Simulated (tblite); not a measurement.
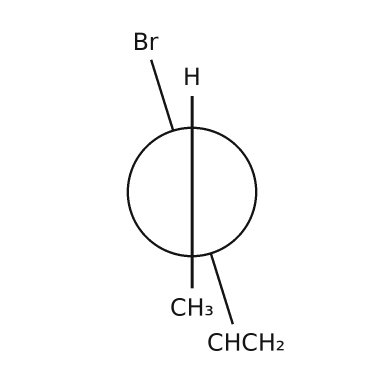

A Newman projection along the N–Al bond, nitrogen in front; angles are drawn as computed, but eclipsed bonds slightly apart. The computed structure is the end point of a GFN2-xTB optimisation. A GFN2-xTB frequency run at this geometry shows a minimum.

**Which molecule is it?**

C3H7AlBrN, C=[CH][Al]([Br])[NH]C

**What is the torsion angle from the front CH3 to the back Br? The sign is positive where the front bond must turn clockwise to cover the back bond.**

180°, antiperiplanar (anti).

Time and hardware: the GFN2-xTB harmonic vibrations run behind this (13 atoms in its input) took 0.68 s on one thread of Arm Neoverse N1, with a peak memory of 0.18 GiB. The host was shared with other jobs.
